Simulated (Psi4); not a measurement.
**HF/STO-3G run of C3H4 (cyclopropene)**

What is the vertical ionisation energy of C3H4 (cyclopropene) at HF/STO-3G? 

The calculation is run with Psi4 1.11.

1 further run of the same task is left out (set aside as unsound or not needed). Runs told in other sessions of the task aren't counted.

## Step 1: Starting point

The species is C3H4 (7 atoms), meant as a singlet with charge 0. SMILES: `C1=CC1`. The coordinates come from a PBE0-D4/def2-TZVP relaxation.

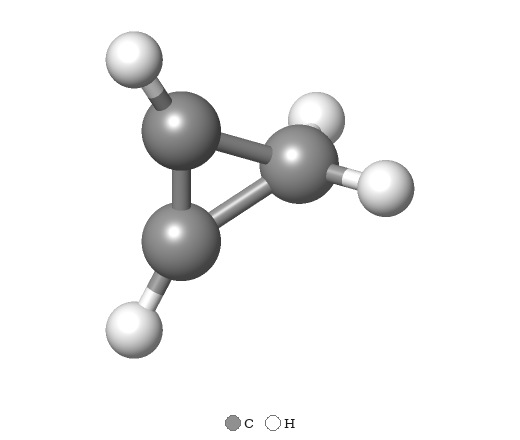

The structure, seen from a chosen angle (carbon grey, hydrogen white).

## Step 2: Energy and gradient at HF/STO-3G

Contents of c3h4.xyz:

```xyz
7
C3H4
C     -0.752090    -0.248530    -0.376670
C      0.214970     0.558440    -0.641260
C      0.341100    -0.196810     0.646440
H     -1.695090    -0.691520    -0.647080
H      0.670660     1.282600    -1.294370
H      0.170440     0.318020     1.592540
H      1.050010    -1.022200     0.720390
```

Contents of c3h4.py:

```python
import psi4

psi4.set_memory(2200000000)
psi4.set_num_threads(1)
psi4.set_output_file('output.dat', False)

with open('c3h4.xyz') as f:
    atoms = ''.join(f.readlines()[2:])
m = psi4.geometry('0 1\n' + atoms + 'symmetry c1')

psi4.set_options({
    'basis': 'STO-3G',
    'puream': True,
    'e_convergence': 1e-09,
    'd_convergence': 1e-08,
    'scf_type': 'pk',
})

energy_value, wavefunction = psi4.gradient("scf", return_wfn=True)
psi4.oeprop(wavefunction, "MULLIKEN_CHARGES", "LOWDIN_CHARGES", "QUADRUPOLE", title="SCF")
print('gradient / Eh bohr^-1')
print(energy_value.np.round(6))
print(f'energy = {wavefunction.energy():.10f} Eh')
```

The run is started by

```
$ python c3h4.py
```

output.dat, shortened:

```text
[...]
  Running in c1 symmetry.
[...]
  Nuclear repulsion =   64.112493711741223
[...]
  Multiplicity = 1
[...]
  Nalpha       = 11
  Nbeta        = 11
[...]
    Number of basis functions: 19
[...]
   @RHF iter   1:  -114.39474498484603   -2.12403e+00   4.63645e-03 DIIS/ADIIS
[...]
   @RHF iter   9:  -114.40087545099760   -2.27374e-13   1.36579e-09 DIIS
[...]
    Orbital Energies [Eh]
    ---------------------
    Doubly Occupied:
       1A    -11.043065     2A    -11.034312     3A    -11.032718
       4A     -1.107989     5A     -0.780567     6A     -0.720559
       7A     -0.634255     8A     -0.563164     9A     -0.445768
      10A     -0.377237    11A     -0.307026
[...]
  @RHF Final Energy:  -114.40087545099760
   => Energetics <=
    Nuclear Repulsion Energy =             64.1124937117412230
    One-Electron Energy =                -280.9334194948665981
    Two-Electron Energy =                 102.4200503321277722
    Total Energy =                       -114.4008754509976029
[...]
  -Total Gradient:
     Atom            X                  Y                   Z
    ------   -----------------  -----------------  -----------------
       1       -0.015170200186    -0.011796294516     0.002811071148
       2        0.013938844377     0.012504844166    -0.005143450840
       3        0.002689057054    -0.001549232514     0.005102102399
       4       -0.001031994690    -0.000068233711    -0.000937358704
       5       -0.000092928665     0.000717953867    -0.001195116900
       6       -0.001947147235     0.002818692023     0.001449062621
       7        0.001614369346    -0.002627729314    -0.002086309724
[...]
 Multipole Moments:
 ------------------------------------------------------------------------------------
     Multipole            Electronic (a.u.)      Nuclear  (a.u.)        Total (a.u.)
 ------------------------------------------------------------------------------------
 L = 1.  Multiply by 2.5417464519 to convert [e a0] to [Debye]
 Dipole X            :         -0.4803334            0.3856001           -0.0947333
 Dipole Y            :          0.2771443           -0.2224843            0.0546600
 Dipole Z            :         -0.9102969            0.7307669           -0.1795300
 Magnitude           :                                                    0.2102217
 L = 2.  Multiply by 1.3450342976 to convert [e a0^2] to [Debye ang]
 Quadrupole XX       :        -43.8880461           31.3615161          -12.5265301
 Quadrupole XY       :         -8.3315051            8.8432371            0.5117320
[...]
  Mulliken Charges: (a.u.)
   Center  Symbol    Alpha    Beta     Spin     Total
       1     C     3.04131  3.04131  0.00000 -0.08262
       2     C     3.04131  3.04131  0.00000 -0.08262
       3     C     3.05412  3.05412  0.00000 -0.10824
       4     H     0.45478  0.45478  0.00000  0.09044
       5     H     0.45478  0.45478  0.00000  0.09044
       6     H     0.47685  0.47685  0.00000  0.04629
       7     H     0.47685  0.47685  0.00000  0.04629
   Total alpha = 11.00000, Total beta = 11.00000, Total charge = -0.00000
  Lowdin Charges: (a.u.)
[...]
```

The script printed:

```text
gradient / Eh bohr^-1
[[-1.5170e-02 -1.1796e-02  2.8110e-03]
 [ 1.3939e-02  1.2505e-02 -5.1430e-03]
 [ 2.6890e-03 -1.5490e-03  5.1020e-03]
 [-1.0320e-03 -6.8000e-05 -9.3700e-04]
 [-9.3000e-05  7.1800e-04 -1.1950e-03]
 [-1.9470e-03  2.8190e-03  1.4490e-03]
 [ 1.6140e-03 -2.6280e-03 -2.0860e-03]]
energy = -114.4008754510 Eh
```

Run time: 1.6 s. Hardware: 1 thread of Intel Xeon Platinum 8375C at 2.90GHz (Ice Lake), shared host; peak memory 0.18 GiB.

## Step 3: The doublet cation

Contents of c3h4.dat:

```
memory 2200 mb

molecule {
  1 2
  C     -0.752090    -0.248530    -0.376670
  C      0.214970     0.558440    -0.641260
  C      0.341100    -0.196810     0.646440
  H     -1.695090    -0.691520    -0.647080
  H      0.670660     1.282600    -1.294370
  H      0.170440     0.318020     1.592540
  H      1.050010    -1.022200     0.720390
  symmetry c1
}

set globals {
  basis         STO-3G
  reference     uhf
  puream        true
  e_convergence 1e-09
  d_convergence 1e-08
  scf_type      pk
  maxiter       100
}

e_tot, wfn = gradient("hf", return_wfn=True)
oeprop(wfn, "LOWDIN_CHARGES", "WIBERG_LOWDIN_INDICES", "DIPOLE")
```

The run is started by

```
$ psi4 -n 1 c3h4.dat c3h4.out
```

c3h4.out, shortened:

```text
[...]
  Running in c1 symmetry.
[...]
  Nuclear repulsion =   64.112493711741223
[...]
  Multiplicity = 2
[...]
  Nalpha       = 11
  Nbeta        = 10
[...]
    Number of basis functions: 19
[...]
   @UHF iter   1:  -114.07495356024236   -1.80424e+00   1.28409e-02 DIIS/ADIIS
[...]
   @UHF iter  14:  -114.12399812976949   -2.70006e-13   6.52439e-09 DIIS
[...]
   @S^2 Observed:                7.595588527E-01
[...]
  @UHF Final Energy:  -114.12399812976949
   => Energetics <=
    Nuclear Repulsion Energy =             64.1124937117412230
    One-Electron Energy =                -273.2861345841671437
    Two-Electron Energy =                  95.0496427426564310
    Total Energy =                       -114.1239981297694897
  UHF NO Occupations:
  HONO-2 :    9  A 1.9989114
  HONO-1 :   10  A 1.9984344
  HONO-0 :   11  A 1.0000000
  LUNO+0 :   12  A 0.0015656
  LUNO+1 :   13  A 0.0010886
[...]
  -Total Gradient:
     Atom            X                  Y                   Z
    ------   -----------------  -----------------  -----------------
       1        0.097946527508     0.100651968799    -0.055887029637
       2       -0.124767677562    -0.085178370701     0.005058883987
       3        0.017543814718    -0.010120478962     0.033253060510
       4        0.016855469102     0.005857874322     0.008004330034
       5       -0.005221977240    -0.012569473702     0.014041912754
       6        0.002672921512    -0.005186310793    -0.006054619949
       7       -0.005029078038     0.006544791037     0.001583462302
[...]
 Multipole Moments:
 ------------------------------------------------------------------------------------
     Multipole            Electronic (a.u.)      Nuclear  (a.u.)        Total (a.u.)
 ------------------------------------------------------------------------------------
 L = 1.  Multiply by 2.5417464519 to convert [e a0] to [Debye]
 Dipole X            :         -0.5366746            0.3856001           -0.1510745
 Dipole Y            :          0.3096512           -0.2224843            0.0871669
 Dipole Z            :         -1.0170807            0.7307669           -0.2863139
 Magnitude           :                                                    0.3352569
[...]
```

Run time: 1.6 s. Hardware: 1 thread of Intel Xeon Platinum 8375C at 2.90GHz (Ice Lake), shared host; peak memory 0.18 GiB.

## Step 4: Results

Level: HF/STO-3G.

| quantity | value |
| --- | --- |
| singlet C3H4: total energy | -114.40088 Eh |
| singlet C3H4: dipole moment | 0.53 D |
| singlet C3H4: HOMO energy | -8.35 eV |
| singlet C3H4: LUMO energy | 8.88 eV |
| singlet C3H4: HOMO–LUMO gap | 17.23 eV |
| singlet C3H4: largest force on an atom | 0.999 eV/Å |
| doublet cation: total energy | -114.12400 Eh |
| doublet cation: HOMO energy (highest over α and β) | -18.82 eV |
| doublet cation: LUMO energy (lowest over α and β) | -6.65 eV |
| doublet cation: ⟨S²⟩ | 0.760 |
| doublet cation: largest force on an atom | 7.773 eV/Å |
| vertical ionisation energy (to the doublet cation) | 7.534 eV |

In words: Removing an electron at fixed nuclei costs 7.53 eV (727 kJ/mol). The largest force (singlet C3H4) is 1.00 eV/Å: the shape isn't a stationary point for this species at this level. The negative HOMO energy of the first species, 8.35 eV, lies 0.82 eV above that difference. In a minimal basis such a difference can be off by several eV, whatever the method. Mulliken charges (singlet C3H4) run from -0.11 on C3 to +0.09 on H4.
